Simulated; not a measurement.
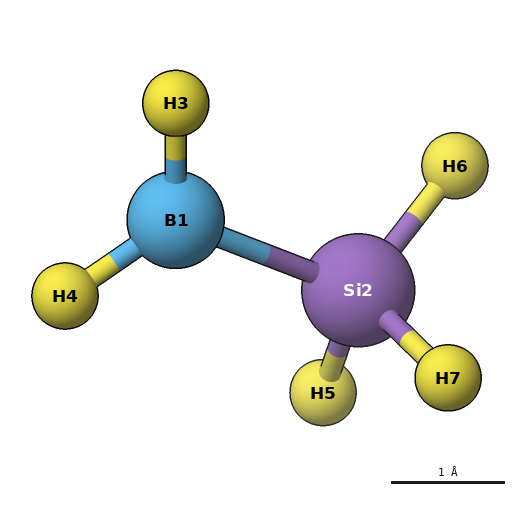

Orthographic view with a scale bar. Computed geometry: PBE0-D4/def2-TZVP optimisation.

Give an XYZ file in the frame of the picture: x to the right, y up, z towards the viewer, origin at the mean of the atomic positions.

```xyz
7
BH5Si
B   -0.98   0.39   0.57
Si   0.64  -0.24  -0.43
H   -0.98   1.42   1.17
H   -1.96  -0.29   0.64
H    0.33  -1.15  -1.57
H    1.50   0.87  -0.93
H    1.44  -1.02   0.56
```

The PBE0-D4/def2-TZVP relaxation behind this (7 atoms in its input) took 14 s (wall time) on 2 threads of Intel Xeon Platinum 8259CL. The host was shared, so the time is rough. The program was a development build.
